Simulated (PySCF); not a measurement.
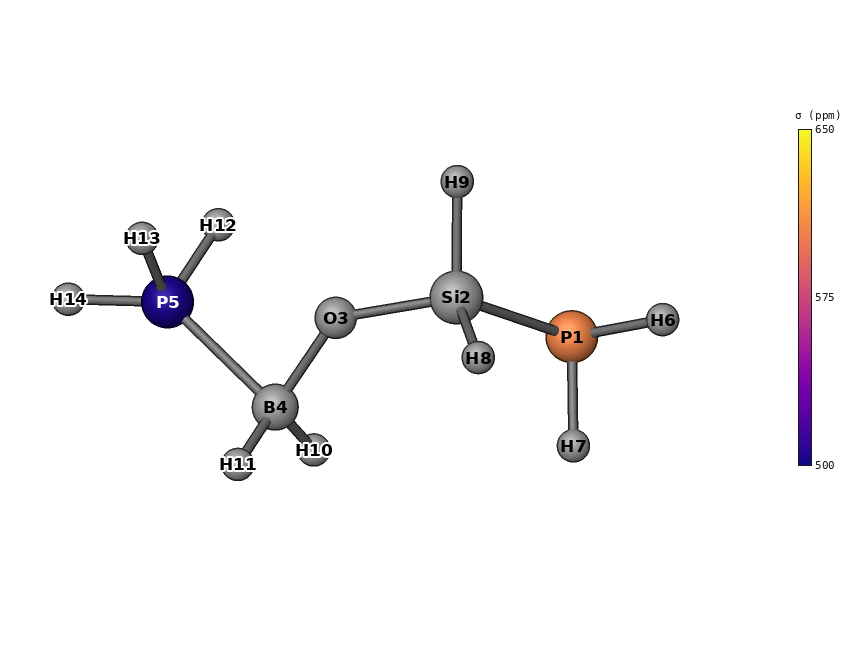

Atoms are coloured by their isotropic NMR shieldings (P only, the others grey). Geometry: an end point of a reaction path computed with GFN2-xTB. Properties computed with GIAO PBE0/pcSseg-1 NMR shielding, non-relativistic, gas phase (PySCF 2.14.0).

Give the isotropic NMR shieldings of the P atoms atom by atom.

```tsv
atom	σ (ppm)
P1	605.7
P5	503.2
```

The PBE0/pcSseg-1 NMR shielding run behind this (14 atoms in its input) took 14 s of wall time on one thread (processor not recorded).
